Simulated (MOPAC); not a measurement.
# PM6-D3H4X run of SnCl2 (SMILES [Cl][Sn][Cl])

Aim: the vertical ionisation energy of SnCl2 at PM6-D3H4X, from 2 runs. 

The results are computed with MOPAC 23.2.5.

1 further run of the same task is left out (set aside as unsound or not needed).

## (1) The molecule

SnCl2 has 3 atoms, charge 0, and is taken as a singlet. SMILES: `[Cl][Sn][Cl]`. Geometry: optimised at PM6-D3H4X.

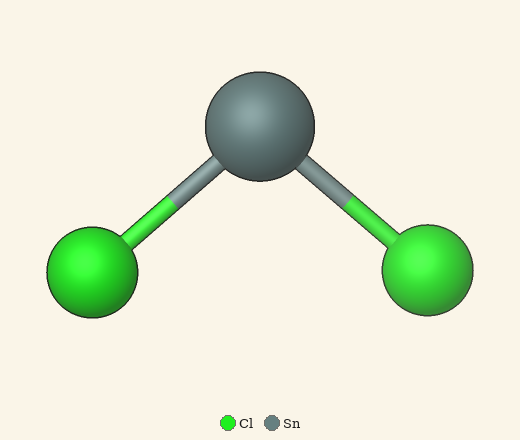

Viewed from a chosen angle; chlorine green, tin teal.

## (2) Vibrational wavenumbers at PM6-D3H4X

Contents of input.mop:

```
PM6-D3H4X FORCE THERMO(298,398,100) THREADS=1 AUX(PRECISION=6)
PM6-D3H4X frequencies
[Cl][Sn][Cl]
Cl     1.145920 +1     1.199428 +1     0.749476 +1
Sn    -0.788311 +1     0.504752 +1    -0.370149 +1
Cl    -0.372191 +1    -1.798320 +1    -0.377381 +1
```

The run is started by

```sh
$ mopac input.mop
```

input.out:

```text
MOPAC v23.2.5
PM6-D3H4X CALCULATION RESULTS
[...]
           Empirical Formula: Cl2 Sn  =     3 atoms
      MOLECULAR POINT GROUP   :   C2v
[...]
 DIPOLE           X         Y         Z       TOTAL
 POINT-CHG.     3.859    -4.473     0.000     5.907
 HYBRID        -1.924     2.230     0.000     2.945
 SUM            1.935    -2.242     0.000     2.962
          GRADIENT NORM =   0.01006
[...]
          ZERO POINT ENERGY       1.150 KCAL/MOL
[...]
 FREQUENCY           107.97         Sn2 -- Cl3         +50.0% ( 72.4%)      1.3%
[...]
 FREQUENCY           341.54         Cl1 -- Sn2         +50.0% ( 74.4%)     90.1%
[...]
 FREQUENCY           354.85         Sn2 -- Cl3         +50.0% ( 70.9%)     87.2%
[...]
   TEMP. (K)   PARTITION FUNCTION   H.O.F.    ENTHALPY  HEAT CAPACITY ENTROPY
                                   KCAL/MOL   CAL/MOLE    CAL/K/MOL  CAL/K/MOL
 298.00  VIB.     0.3718D+01                   906.7267     5.0998     5.6521
         ROT.     0.1048D+06                   888.2803     2.9808    25.9525
         INT.     0.3896D+06                  1795.0070     8.0807    31.6046
         TRA.     0.2524D+28                  1480.4672     4.9680    41.6227
         TOT.                      -44.874    3275.4741    13.0487    73.2273
 298.00  VIB.     0.3718D+01                   906.7267     5.0998     5.6521
         ROT.     0.1048D+06                   888.2803     2.9808    25.9525
[...]
           FORCE CONSTANT IN CARTESIAN COORDINATES (Millidynes/A)
    ATOM   CHEMICAL       X               Y               Z
   NUMBER   SYMBOL  FORCE CONSTANT  FORCE CONSTANT  FORCE CONSTANT
      1      Cl        1.953442        0.096053        0.001037
      2      Sn        2.035886        2.020176        0.003843
      3      Cl        0.138272        1.911223        0.001037
[...]
 * JOB ENDED NORMALLY *
[...]
```

It took 0.04 s on 1 thread of Intel Xeon 6975P-C (Granite Rapids), shared host.

## (3) The doublet cation: a single-point energy at PM6-D3H4X

Contents of calc.mop:

```
CHARGE=1 UHF DOUBLET 1SCF DISP PM6-D3H4X AUX(PRECISION=6) T=10M THREADS=1
job Cl2Sn

Cl 1.145920 1 1.199428 1 0.749476 1
Sn -0.788311 1 0.504752 1 -0.370149 1
Cl -0.372191 1 -1.798320 1 -0.377381 1
```

The run is started by

```sh
$ mopac calc.mop
```

calc.out:

```text
MOPAC v23.2.5
PM6-D3H4X CALCULATION RESULTS
[...]
           Empirical Formula: Cl2 Sn  =     3 atoms
      MOLECULAR POINT GROUP   :   C2v
[...]
     SCF FIELD WAS ACHIEVED
[...]
                              SUM =        173.86962 KCAL/MOL = FINAL HEAT OF FORMATION
          TOTAL ENERGY            =       -575.26182 EV
          ELECTRONIC ENERGY       =      -1057.95902 EV
          CORE-CORE REPULSION     =        482.69720 EV
          COSMO AREA              =        120.82 SQUARE ANGSTROMS
          COSMO VOLUME            =        112.59 CUBIC ANGSTROMS
          IONIZATION POTENTIAL    =         15.369104 EV
          ALPHA SOMO LUMO (EV)    =        -15.369 -6.892
          BETA  SOMO LUMO (EV)    =        -16.111 -9.420
          NO. OF ALPHA ELECTRONS  =          9
          NO. OF BETA  ELECTRONS  =          8
          MOLECULAR WEIGHT        =        189.5960         POINT GROUP:  C2v
[...]
                             CARTESIAN COORDINATES
   1   Cl        1.145920000     1.199428000     0.749476000
   2   Sn       -0.788311000     0.504752000    -0.370149000
   3   Cl       -0.372191000    -1.798320000    -0.377381000
           Empirical Formula: Cl2 Sn  =     3 atoms
      MOLECULAR POINT GROUP   :   C2v
[...]
              NET ATOMIC CHARGES AND DIPOLE CONTRIBUTIONS
  ATOM NO.   TYPE          CHARGE      No. of ELECS.   s-Pop       p-Pop       d-Pop
    1         Cl          -0.218649        7.2186     1.99782     5.21836     0.00247
    2         Sn           1.437297        2.5627     1.45781     1.10489
    3         Cl          -0.218648        7.2186     1.99782     5.21836     0.00247
 DIPOLE           X         Y         Z       TOTAL
 POINT-CHG.    -4.579     3.134    -2.167     5.957
 HYBRID         0.620    -0.424     0.294     0.807
 SUM           -3.959     2.709    -1.874     5.150
[...]
                    (S**2)  =    0.756160
[...]
 * JOB ENDED NORMALLY *
[...]
```

Run time: 0.04 s. Hardware: 1 thread of Intel Xeon 6975P-C (Granite Rapids), shared host.

## (4) Outcome

At PM6-D3H4X:

```
                                          quantity           value
               run 2, PM6-D3H4X: heat of formation  -44.9 kcal/mol
      run 2, PM6-D3H4X: lowest harmonic wavenumber        108 cm⁻¹
     run 2, PM6-D3H4X: highest harmonic wavenumber        355 cm⁻¹
               run 2, PM6-D3H4X: zero-point energy      4.8 kJ/mol
                      doublet cation: total energy    -21.14048 Eh
        doublet cation: HOMO energy (over α and β)       -15.37 eV
        doublet cation: LUMO energy (over α and β)        -9.42 eV
                 doublet cation: dispersion energy    -0.17 kJ/mol
                 doublet cation: heat of formation  173.9 kcal/mol
                              doublet cation: ⟨S²⟩           0.756
vertical ionisation energy (to the doublet cation)        9.486 eV
```

What this shows: Removing an electron at fixed nuclei costs 9.49 eV (915 kJ/mol). All 3 modes (run 2, PM6-D3H4X) are real, so the shape is a minimum at this level.
